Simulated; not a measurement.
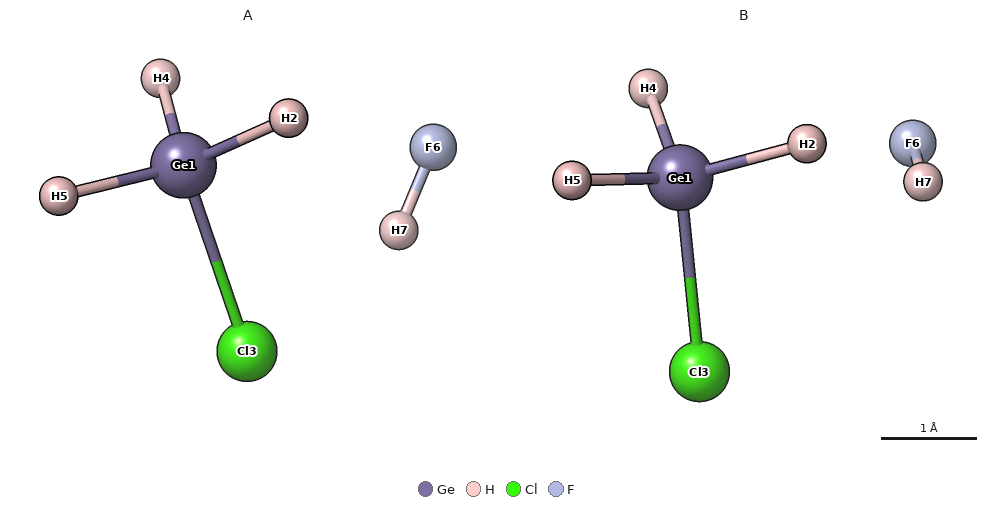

Two geometries of GeH$_{4}$ClF, drawn at one scale. One is the start of a relaxation, the other its converged end. The picture is a ball-and-stick view, seen at a tilt.

Computed with an electronic-structure code, RKS PBE/def2-SVP. Settings: no spin polarisation; force threshold 0.03 eV/Å; at most 50 steps.

> Which of the two is the end point?

Structure A is the relaxed one. The run was meant to prepare an end point of a later path (reaction) calculation, from a guessed geometry; whether the relaxed structure still is that end point isn't judged here. Over 10 accepted moves (11 points after the start) the energy falls by 24.9 kJ/mol. The largest force component goes from 0.42 to 0.027 eV/Å. The line search rejected the trial step at point 2 of the run, counted from 0. The atom that moves furthest after the best rigid fit is H7 (0.92 Å). By element the largest moves are H 0.92 Å, Cl 0.51 Å, F 0.20 Å, Ge 0.20 Å. Among the contacts that change: Ge1–Cl3 2.181 → 2.219 Å, F6–H7 0.932 → 0.948 Å, Ge1–H2 1.551 → 1.541 Å. Bond angles that change, for instance: H2–Ge1–H5 109.2° → 112.1°, Cl3–Ge1–H4 109.5° → 106.7°, Cl3–Ge1–H5 106.4° → 104.2°. The run took 17 s on 2 threads of Arm Neoverse V1 (shared host), peak memory 0.12 GiB.
